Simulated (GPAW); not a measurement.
# Deformation density of TiB

TiB, cubic, space group F4̄3m (No. 216); a = 4.957 Å. Plotted is the PBE density from GPAW (a 550 eV cutoff and 8 × 8 × 8 k-points) minus the superposed densities of free spherical atoms, in a plane that holds the shortest Ti–B distance. The cell and the atoms were relaxed with PBE first. Red marks more electrons than in the free atoms, blue fewer; grey discs hide the 0.65 Å about each nucleus in or near the plane.

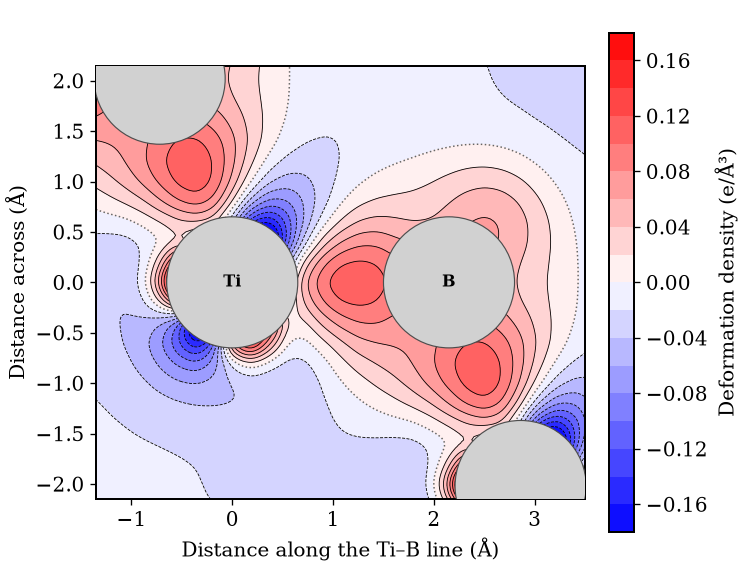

Ti and B are 2.15 Å apart. Along the line between them the deformation density peaks 0.89 Å from B, at 0.117 e/Å³; halfway it is 0.117 e/Å³. Such a ridge between two nuclei is what a covalent bond looks like: electrons are shared there. Counted over the region closer to an atom than to any other, the charges are B −0.33 e and Ti +0.33 e (positive where electrons were lost). Charges counted in this way are much smaller than oxidation numbers. In the whole cell, more than half an ångström from the nuclei, the deformation density runs from −0.284 to 0.340 e/Å³. Whether TiB takes this structure at room conditions isn't tested here.

Unless a measurement is named, the values are calculated.

The run (GPAW, SCF and density, PBE, TiB, 2 atoms, k-mesh 8×8×8, cutoff 550 eV) took 5 s on 4 MPI ranks of Arm Neoverse V2, shared host.
